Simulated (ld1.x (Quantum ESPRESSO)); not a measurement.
**An ultrasoft potential for titanium, from input to tests**

Task: generate the file, and judge it by its errors in other configurations, its logarithmic derivatives, its ghosts and its cutoff.

Program: ld1.x (Quantum ESPRESSO) 7.5. Reference atom: PBEsol, scalar-relativistic, spherical and spin-unpolarised. All values are calculated.

### Step 1. Starting point

The settings as typed:

```
element                 : titanium (Ti, Z = 22)
type                    : ultrasoft
frozen core             : [Ne]
valence charge          : 12
reference configuration : 3s2 3p6 3d2 4s1.5 4p0.5
partial waves           : 3s (bound): rcut 1.35, rcutus 1.45 bohr; 4s (bound): rcut 1.35, rcutus 1.45 bohr; 3p (bound): rcut 1.60, rcutus 2.00 bohr; 4p (bound): rcut 1.60, rcutus 2.00 bohr; 3d (bound): rcut 2.00, rcutus 2.25 bohr; 3d channel at 2.8 Ry: rcut 2.00, rcutus 2.25 bohr
local potential         : all-electron potential smoothed inside 1.65 bohr (lloc = -2)
core correction         : Bessel-smoothed model core inside 1.40 bohr
augmentation charge     : built from norm-conserving waves at rcut, not smoothed further
```

### Step 2. The generation run

File Ti.in:

```
 &input
   title='Ti', zed=22., rel=1, dft='PBESOL', iswitch=3,
   config='[Ar] 3d2 4s1.5 4p0.5',
   nld=3, rlderiv=2.45, eminld=-7.0, emaxld=5.0, deld=0.02
 /
 &inputp
   pseudotype=3, tm=.true., lloc=-2, rcloc=1.65,
   nlcc=.true., new_core_ps=.true., rcore=1.40,
   file_pseudopw='Ti.UPF', file_wfcaegen='ae.wfc', file_wfcncgen='nc.wfc', file_beta='beta', file_chi='chi', file_wfcusgen='us.wfc'
 /
6
3S  1  0   2.00   0.00  1.35  1.45  0.0
4S  2  0   1.50   0.00  1.35  1.45  0.0
3P  2  1   6.00   0.00  1.60  2.00  0.0
4P  3  1   0.50   0.00  1.60  2.00  0.0
3D  3  2   2.00   0.00  2.00  2.25  0.0
3D  3  2   0.00   2.80  2.00  2.25  0.0
 &test
   configts(1)='3s2 3p6 3d2 4s1.5 4p0.5'
 /
```

Launch:

```sh
$ ld1.x < Ti.in > Ti.out
```

What the program wrote to Ti.out (without the banner and most projector matrices):

```text
     Program LD1 v.7.5
     --------------------------- All-electron run ----------------------------

     Ti
     scalar relativistic calculation

     atomic number is 22.00
     dft =PBESOL   lsd =0 sic =0 latt =0  beta=0.20 tr2=1.0E-14
     Exchange-correlation= PBESOL
                           (   1   4  10   8   0   0   0)
     mesh =1177 r(mesh) = 100.37945 a.u. xmin = -7.00 dx = 0.01250
     1 Ry =  13.60569312 eV, c = 137.03599908

     n l     nl                  e(Ry)          e(Ha)          e(eV)
     1 0     1S 1( 2.00)      -357.4677      -178.7338     -4863.5952
     2 0     2S 1( 2.00)       -39.4610       -19.7305      -536.8937
     2 1     2P 1( 6.00)       -32.6765       -16.3382      -444.5863
     3 0     3S 1( 2.00)        -4.6404        -2.3202       -63.1361
     3 1     3P 1( 6.00)        -2.9002        -1.4501       -39.4596
     3 2     3D 1( 2.00)        -0.3604        -0.1802        -4.9032
     4 0     4S 1( 1.50)        -0.3581        -0.1790        -4.8721
     4 1     4P 1( 0.50)        -0.1307        -0.0654        -1.7783

     final scf error:  8.4E-15 reached in  24 iterations

     Etot =   -1705.087048 Ry,    -852.543524 Ha,  -23198.891118 eV

     Ekin =    1719.209150 Ry,     859.604575 Ha,   23391.032106 eV
     Encl =   -4054.821974 Ry,   -2027.410987 Ha,  -55168.663445 eV
     Eh   =     712.346929 Ry,     356.173465 Ha,    9691.973715 eV
     Exc  =     -81.821153 Ry,     -40.910576 Ha,   -1113.233494 eV

     normalization and overlap integrals

     s(1S/1S) =  1.000000  <r> =   0.0696  <r2> =    0.0065  r(max) =   0.0455
     s(2S/2S) =  1.000000  <r> =   0.3253  <r2> =    0.1251  r(max) =   0.2682
     s(2P/2P) =  1.000000  <r> =   0.2901  <r2> =    0.1038  r(max) =   0.2196
     s(3S/3S) =  1.000000  <r> =   1.0079  <r2> =    1.1723  r(max) =   0.8685
     s(3P/3P) =  1.000000  <r> =   1.0866  <r2> =    1.3923  r(max) =   0.9016
     s(3D/3D) =  1.000000  <r> =   1.5935  <r2> =    3.4414  r(max) =   0.9841
     s(4S/4S) =  1.000000  <r> =   3.4691  <r2> =   13.8584  r(max) =   2.8834
     s(4P/4P) =  1.000000  <r> =   4.7114  <r2> =   26.0983  r(max) =   3.7489

     ------------------------ End of All-electron run ------------------------

     --------------------- Generating US pseudopotential ---------------------

      Generating local potential from pseudized AE potential:
      Matching radius rcloc =   1.6500
      Enforcing V''(0)=0 (lloc=-2)

      Local pseudo, rcloc= 1.664 Estimated cut-off energy=    11.37 Ry

      Computing core charge for nlcc:

       r > 1.41 : true rho core
      Core charge pseudized with two Bessel functions
      Integrated core pseudo-charge :   0.02

      Wfc   3S  rcut= 1.362  Using Troullier-Martins method
      Wfc-us  3S rcutus= 1.468  Estimated cut-off energy=    24.32 Ry

      Wfc   4S  rcut= 1.362  Using Troullier-Martins method
      Wfc-us  4S rcutus= 1.468  Estimated cut-off energy=    47.36 Ry

      Wfc   3P  rcut= 1.582  Using Troullier-Martins method
      Wfc-us  3P rcutus= 1.982  Estimated cut-off energy=    21.80 Ry

      Wfc   4P  rcut= 1.582  Using Troullier-Martins method
      Wfc-us  4P rcutus= 1.982  Estimated cut-off energy=    41.35 Ry

      Wfc   3D  rcut= 1.982  Using Troullier-Martins method
      Wfc-us  3D rcutus= 2.246  Estimated cut-off energy=    23.02 Ry

      Wfc   3D  rcut= 1.982  Using Troullier-Martins method
      Wfc-us  3D rcutus= 2.246  Estimated cut-off energy=    21.89 Ry

     ------------------- End of pseudopotential generation -------------------

     [... the all-electron block is printed once more ...]


     Computing logarithmic derivative in   2.43568
     Computing logarithmic derivative in   2.43568
     Computing the partial wave expansion
     R is outside the sphere for l=    0 j= 0.00
     R is outside the sphere for l=    0 j= 0.00
     R is outside the sphere for l=    1 j= 0.00
     R is outside the sphere for l=    1 j= 0.00
     R is outside the sphere for l=    2 j= 0.00
     R is outside the sphere for l=    2 j= 0.00

     ---------------------- Testing the pseudopotential ----------------------

     Ti
     scalar relativistic calculation

     atomic number is 22.00   valence charge is 12.00
     dft =PBESOL   lsd =0 sic =0 latt =0  beta=0.20 tr2=1.0E-14
     mesh =1177 r(mesh) = 100.37945 xmin = -7.00 dx = 0.01250

     n l     nl             e AE (Ry)        e PS (Ry)    De AE-PS (Ry)
     1 0     3S   1( 2.00)       -4.64042       -4.83866        0.19825  !
     2 1     3P   1( 6.00)       -2.90023       -3.09009        0.18987  !
     3 2     3D   1( 2.00)       -0.36038       -0.51303        0.15265  !
     2 0     4S   1( 1.50)       -0.35809       -0.31966       -0.03843  !
     3 1     4P   1( 0.50)       -0.13070       -0.13153        0.00082

     eps = 5.7E-15  iter = 27

     Etot =   -1705.087048 Ry,    -852.543524 Ha,  -23198.891118 eV
     Etotps =  -116.400764 Ry,     -58.200382 Ha,   -1583.713069 eV

     Ekin =      24.958505 Ry,      12.479253 Ha,     339.577766 eV
     Encl =    -213.078494 Ry,    -106.539247 Ha,   -2899.080607 eV
     Ehrt =      90.782655 Ry,      45.391327 Ha,    1235.160944 eV
     Ecxc =     -13.727842 Ry,      -6.863921 Ha,    -186.776808 eV
     (Ecc =      -0.004859 Ry,      -0.002430 Ha,      -0.066113 eV)
     Epseu=      -5.335587 Ry,      -2.667794 Ha,     -72.594365 eV

     ---------------------- End of pseudopotential test ----------------------
```

Wall time 3.2 s (1 thread, shared host). This counts the later configuration tests of the new file too.

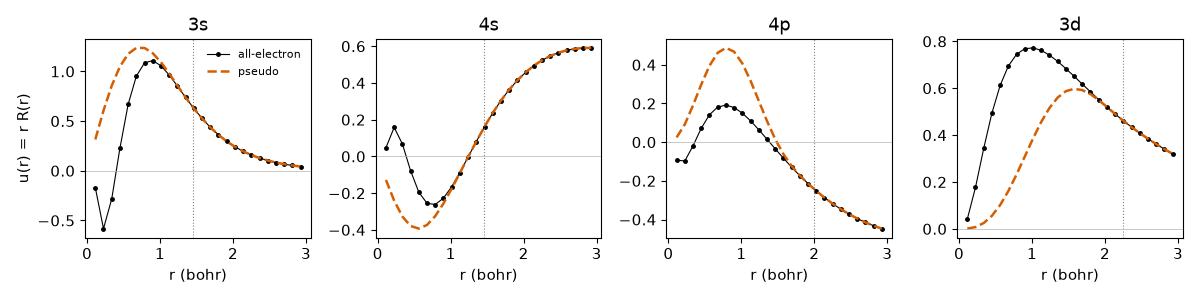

All-electron and pseudo partial waves (3s, 4s, 4p, 3d), with the matching radii dotted. The curves join 26 sampled radii, too few to resolve the innermost nodes.

[end of part 1 of 2]
